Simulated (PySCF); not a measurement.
**C2H16BNSi4: density, localisation and related maps**

Input file:

```
{"job": {"kind": "nmr", "xc": "PBE0", "basis": "pcSseg-1"}, "charge": 0, "multiplicity": 1}
C      3.306068     1.779132    -0.632382
B      3.079452     1.038803     0.734853
Si     2.193196    -0.689553     0.835387
N      2.187958    -1.437786    -0.739838
Si    -0.097072    -0.508526     1.254205
Si    -1.464587    -0.986368    -0.553273
C     -3.326492    -0.806588    -0.174299
Si    -3.919719     0.948117     0.228445
H      2.995142     2.823468    -0.595841
H      4.377559     1.806356    -0.844395
H      2.822032     1.310505    -1.486452
H      3.410635     1.608484     1.708676
H      2.768008    -1.627392     1.842844
H      1.672089    -2.292902    -0.872848
H      3.058719    -1.505216    -1.242174
H     -0.400712     0.843125     1.765530
H     -0.485825    -1.354946     2.400143
H     -1.276551    -2.372603    -1.028594
H     -1.185949    -0.141613    -1.725179
H     -3.899352    -1.180237    -1.024248
H     -3.574040    -1.459720     0.663598
H     -3.268869     1.431056     1.447556
H     -3.609716     1.849696    -0.884148
H     -5.373710     0.944472     0.430388
```

Command:

```sh
OMP_NUM_THREADS=1 python probes_run.py task.json out
```

Geometry: GFN2-xTB.

All numbers below come from PySCF 2.14.0, PBE0/pcSseg-1, SCF density, gas phase, non-relativistic.

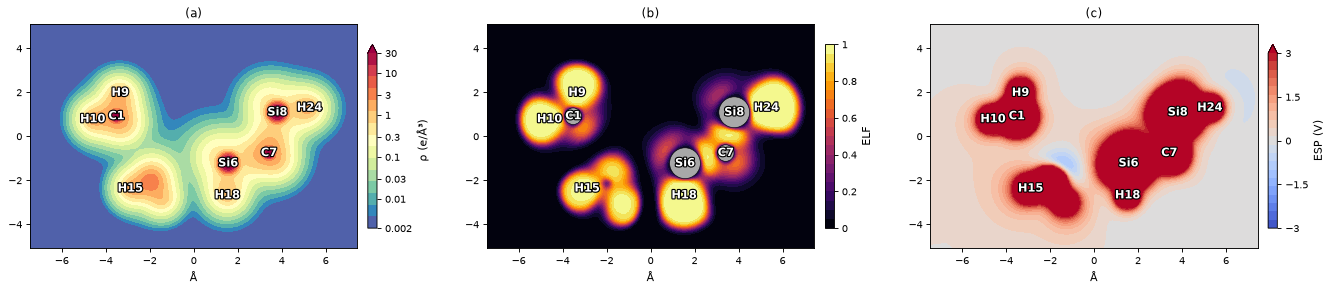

Figure 1. (a) total electron density; (b) ELF; (c) molecular electrostatic potential on the plane of atoms C7, Si8 and H24. Grey discs cover the atomic cores in the ELF map.

Describe what can be read from this map.

Answer. Atoms in the plane: C, Si and H. C–Si (1.90 Å): the density is about 0.9 e/Å³ at the midpoint; the ELF peaks at about 0.95 between the atoms, as expected for localised, covalent bonding. C–H (1.09 Å): ρ at the midpoint is about 1.9 e/Å³; the ELF climbs to about 1 towards the hydrogen, as it does in any bond to H (a covalent bond by its length). The ELF also peaks beside N4, away from the bonds: lone-pair regions. In this plane, outside the dense part of the molecule, the potential is most negative (−1.0 V) near N4, which lies off the plane.

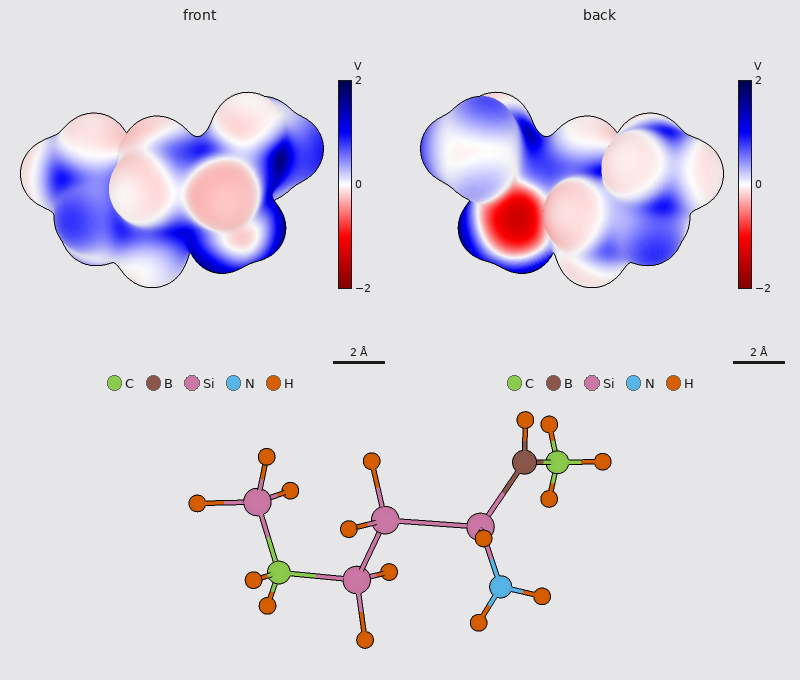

Figure 2. The electrostatic potential painted on the density surface at 0.002 e/bohr³, seen from the front and from behind; the colour scale runs from red (negative) to blue (positive). The bare structure is drawn below in the same view.

Describe the electrostatic potential map.

Answer. The most negative region (about −1.3 V) lies over N4, the most positive (about +1.5 V) over B2 and H15. N4 is a likely acceptor of a hydrogen bond.

What dipole moment does the calculation give?

Answer. Its dipole moment is 1.58 D.

The PBE0/pcSseg-1 NMR shielding run behind this (24 atoms in its input) took 2.8 min of wall time on one thread of Intel Xeon at 2.5 GHz, with a peak memory of 1.1 GiB. The host was shared, so the time is rough.
